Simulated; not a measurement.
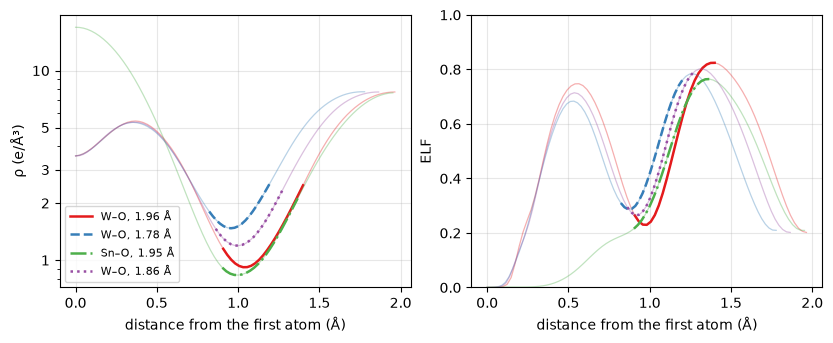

The picture shows: SnWO5. Valence charge density (pseudo) and ELF along straight lines between neighbouring atoms. Thin, pale parts lie inside the atomic spheres.

Space group P1; a cell that goes back to a database of computed crystals (as listed there, or changed since), not necessarily the ambient phase; started from the MgPPd5-123 prototype, which need not be the ambient phase; changed on purpose from its base cell (shaken).

Method: DFT, PBEsol, plane waves, PAW.

The density is the valence pseudo-density of a PAW calculation; it isn't the true density close to the nuclei.

The calculation's input:

```
crystal:
  lattice:
    - [3.2784086836, -0.0034503922, -0.0125256868]
    - [-0.0034503922, 3.27898877, 0.0030292709]
    - [-0.0244408974, 0.0059109014, 6.4932536242]
  atoms:
    - { symbol: Sn, position: [0.5363627118, 0.4943233237, -0.0213559071] }
    - { symbol: W, position: [0.0263532716, 0.0259772186, 0.4930830472] }
    - { symbol: O, position: [-0.0131472594, 0.4879818271, 0.3456520132] }
    - { symbol: O, position: [0.0134970537, 0.5442159046, 0.6828887506] }
    - { symbol: O, position: [0.5110987923, -0.0105081618, 0.3416238725] }
    - { symbol: O, position: [0.5009301672, 0.006647424, 0.6817299028] }
    - { symbol: O, position: [0.0012029372, 0.0089106212, 0.0202443394] }
kpoints:
  mp_grid: { grid: [6, 6, 4] }
hamiltonian:
  xc: pbesol
scf:
  occupations: { method: fermi_dirac, width: 0.05 }
relax:
  f_tol: 0.01
  cell: {}
  max_steps: 120
output:
  write_density: true
  write_potential: true
  elf: true
  volumetric_format: npy
```

Run with:

```sh
dft run input.yaml --threads 4 --pin off --max-ram 4608MiB --backend cpu --events-out ev --progress --plain --runs-dir out
```

Below, planes, directions and counts refer to the conventional cell (a = 3.77 Å, b = 3.82 Å, c = 6.73 Å, α = 89.81°, β = 81.33°, γ = 89.92°).

The fields are those of the run's last geometry, not of the input's.

What can be read from the curves?

Answer. W–O (1.96 Å): ρ at the midpoint is about 0.96 e/Å³; the ELF peaks at about 0.80 in the valence shell of O, 0.6 Å from its nucleus, and drops to about 0.25 between the two atoms.
W–O (1.78 Å): ρ is about 1.6 e/Å³ halfway; the ELF peaks at about 0.80 in the valence shell of O, 0.5 Å from its nucleus, and drops to about 0.30 between the two atoms.
Sn–O (1.95 Å): ρ at the midpoint is about 0.84 e/Å³; the ELF peaks at about 0.75 in the valence shell of O, 0.6 Å from its nucleus, and is about 0.25 at the midpoint; no localised pair shows between them.
W–O (1.86 Å): ρ is about 1.2 e/Å³ halfway; the ELF peaks at about 0.80 in the valence shell of O, 0.6 Å from its nucleus, and drops to about 0.25 between the two atoms.

Run time: the PBEsol relaxation behind this (7 atoms in its input) needed 6.1 min of wall time on 4 threads of Arm Neoverse V2, with a peak memory of 0.53 GiB. The host was shared, so the time is rough. The program was a development build.
